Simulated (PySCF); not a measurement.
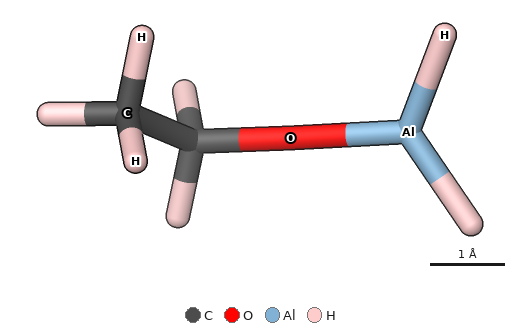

The structure as given in the input (stick view, seen at a tilt). Sticks mark near contacts. Bond lengths as drawn: Al–H 1.52 Å, Al–O 1.69 Å, C–C 1.50 Å, C–H 1.08 to 1.11 Å and C–O 1.39 Å.

Geometry relaxation of C₂H₇AlO

- system: C₂H₇AlO
- method: PBE0-D3(BJ)/def2-SVP geometry optimisation, gas phase (PySCF 2.14.0)

**Log**
```
step   0  E = -397.61214995  max force = 0.026610
step   1  E = -397.61657322  max force = 0.005141
step   2  E = -397.61683500  max force = 0.001449
step   3  E = -397.61685073  max force = 0.000461
step   4  E = -397.61685645  max force = 0.000320
optimisation converged
```

**Trajectory as extended XYZ (Å, eV, eV/Å), 5 frames, from step=0 to step=4**
```
11
Properties=species:S:1:pos:R:3:forces:R:3 step=0 energy=-10819.57770
C    -1.5443    0.2176    0.1511   -0.7218   0.6806  -0.8235
C    -0.5551   -0.5453   -0.6756    0.9449   0.4425   0.9216
O     0.7415   -0.2138   -0.3094    0.6331   0.1639   0.1164
Al    2.2887    0.2462    0.1981   -1.3683  -0.4019  -0.3761
H    -1.4209    1.3037   -0.0138    0.0625  -0.1177   0.0832
H    -2.5777   -0.0215   -0.1564    0.0526  -0.0864   0.1433
H    -1.4258    0.0196    1.2045    0.0650  -0.2134   0.7441
H    -0.6821   -1.6103   -0.5269   -0.2860  -0.8043  -0.0830
H    -0.6792   -0.3132   -1.7199   -0.2883   0.0569  -0.9760
H     3.2260   -0.8232    0.7319    0.6417  -0.7681   0.3316
H     2.6670    1.7146    0.1407    0.2648   1.0478  -0.0815
11
Properties=species:S:1:pos:R:3:forces:R:3 step=1 energy=-10819.69806
C    -1.5837    0.2064    0.0386    0.1615   0.0049   0.2000
C    -0.5075   -0.5216   -0.7431   -0.1857  -0.0926  -0.1974
O     0.7600   -0.1607   -0.3399   -0.0020   0.0364  -0.0122
Al    2.2283    0.3532    0.2791    0.2384   0.0418   0.0773
H    -1.5020    1.2926   -0.1117   -0.0074   0.0475   0.0022
H    -2.5854   -0.1126   -0.2755   -0.1051  -0.0426  -0.0419
H    -1.4778    0.0024    1.1194   -0.0341   0.0140  -0.1145
H    -0.6491   -1.6176   -0.6313    0.0563   0.1005   0.0001
H    -0.6391   -0.3030   -1.8258    0.0779  -0.0392   0.1572
H     3.2141   -0.7664    0.8677   -0.1275   0.1939  -0.0793
H     2.5996    1.9152    0.2379   -0.0722  -0.2644   0.0086
11
Properties=species:S:1:pos:R:3:forces:R:3 step=2 energy=-10819.70519
C    -1.5838    0.2086    0.0413    0.0266  -0.0004   0.0151
C    -0.5102   -0.5214   -0.7437   -0.0745  -0.0290  -0.0557
O     0.7591   -0.1653   -0.3397    0.0577   0.0184   0.0366
Al    2.2313    0.3425    0.2772    0.0475   0.0439   0.0076
H    -1.5001    1.2970   -0.1025   -0.0020  -0.0073  -0.0017
H    -2.5884   -0.1078   -0.2792    0.0001   0.0038  -0.0041
H    -1.4846   -0.0016    1.1182   -0.0078  -0.0101  -0.0123
H    -0.6488   -1.6149   -0.6343   -0.0005   0.0113   0.0107
H    -0.6310   -0.3015   -1.8225    0.0012  -0.0040   0.0238
H     3.2328   -0.7394    0.8678   -0.0400   0.0070  -0.0217
H     2.5810    1.8915    0.2324   -0.0084  -0.0335   0.0015
11
Properties=species:S:1:pos:R:3:forces:R:3 step=3 energy=-10819.70561
C    -1.5841    0.2062    0.0423   -0.0028   0.0008  -0.0098
C    -0.5091   -0.5211   -0.7420   -0.0077   0.0007  -0.0092
O     0.7605   -0.1592   -0.3384   -0.0084   0.0229   0.0109
Al    2.2333    0.3518    0.2747   -0.0048  -0.0237  -0.0054
H    -1.5031    1.2948   -0.1013    0.0001  -0.0051   0.0018
H    -2.5878   -0.1123   -0.2803    0.0079   0.0073   0.0002
H    -1.4869   -0.0053    1.1185   -0.0024  -0.0086   0.0082
H    -0.6440   -1.6141   -0.6296    0.0054  -0.0059   0.0086
H    -0.6298   -0.3035   -1.8201   -0.0057   0.0011  -0.0096
H     3.2168   -0.7442    0.8589    0.0196  -0.0062   0.0066
H     2.5914    1.8948    0.2326   -0.0012   0.0167  -0.0024
11
Properties=species:S:1:pos:R:3:forces:R:3 step=4 energy=-10819.70577
C    -1.5849    0.2055    0.0426    0.0017   0.0001   0.0012
C    -0.5095   -0.5209   -0.7417    0.0014  -0.0057  -0.0073
O     0.7601   -0.1588   -0.3374   -0.0097   0.0165   0.0095
Al    2.2341    0.3509    0.2742   -0.0008  -0.0098  -0.0063
H    -1.5032    1.2941   -0.0993    0.0014  -0.0003   0.0034
H    -2.5882   -0.1115   -0.2817    0.0001   0.0027  -0.0024
H    -1.4891   -0.0081    1.1187   -0.0026  -0.0046   0.0016
H    -0.6440   -1.6142   -0.6290    0.0048  -0.0011   0.0036
H    -0.6305   -0.3029   -1.8198   -0.0007  -0.0016  -0.0030
H     3.2233   -0.7415    0.8581    0.0052  -0.0036   0.0003
H     2.5891    1.8953    0.2305   -0.0008   0.0073  -0.0006
```

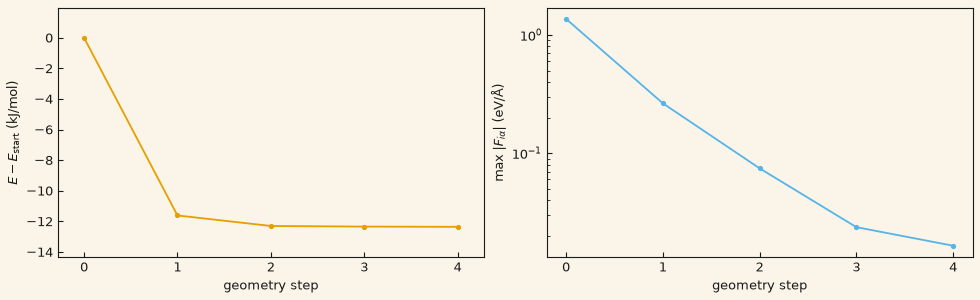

Progress of the relaxation, step by step (steps are counted from 0).

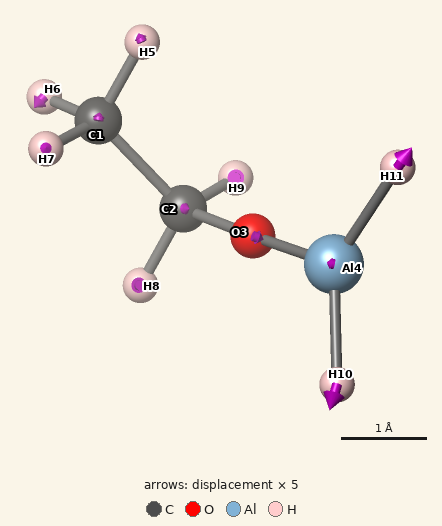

The starting structure with the displacements as pink arrows, magnified 5 times (ball-and-stick view, seen at a tilt). The two geometries are laid on each other by the best rigid fit. H10 moves most after the best rigid fit: 0.066 Å. Largest moves by element: H 0.066 Å, O 0.028 Å, C 0.020 Å, Al 0.018 Å. Among the contacts that change: Al4–H10 1.519 → 1.585 Å, C2–H8 1.083 → 1.107 Å, C1–H7 1.078 → 1.101 Å, C1–C2 1.498 → 1.516 Å. Among the angles that change: H8–C2–H9 109.4° → 106.3°, H5–C1–H6 106.0° → 108.3°, C2–O3–Al4 177.0° → 174.7°. After 4 geometry steps the energy has fallen by 12.4 kJ/mol. The largest force component goes from 1.4 to 0.017 eV/Å. (Atoms are counted from 1 in the order of the input.)

This output came from the following input.

**The input**
```
{"job": {"xc": "PBE0", "basis": "def2-SVP", "d3": "d3bj", "grid": 1, "shake": 0.01, "kind": "geom"}, "charge": 0, "multiplicity": 1}
C     -1.544320     0.217600     0.151090
C     -0.555060    -0.545340    -0.675570
O      0.741490    -0.213820    -0.309420
Al     2.288690     0.246150     0.198130
H     -1.420870     1.303660    -0.013840
H     -2.577730    -0.021520    -0.156390
H     -1.425750     0.019640     1.204450
H     -0.682080    -1.610330    -0.526880
H     -0.679220    -0.313180    -1.719890
H      3.225980    -0.823230     0.731850
H      2.666990     1.714550     0.140730
```

The first line tells a small driver script what to run in PySCF; the rest is the geometry in Å.

Launched with:
```bash
OMP_NUM_THREADS=1 python <driver script> task.json out
```

**Summary**

```csv
quantity,value
outcome,converged
total energy,−397.616856 hartree
dipole moment,1.08 D
point group,C1
hardware,"1 CPU thread, shared host"
wall time,14 s
peak memory,0.37 GiB
```

Hardware used: one thread of Arm Neoverse V1. The machine was shared with other jobs.
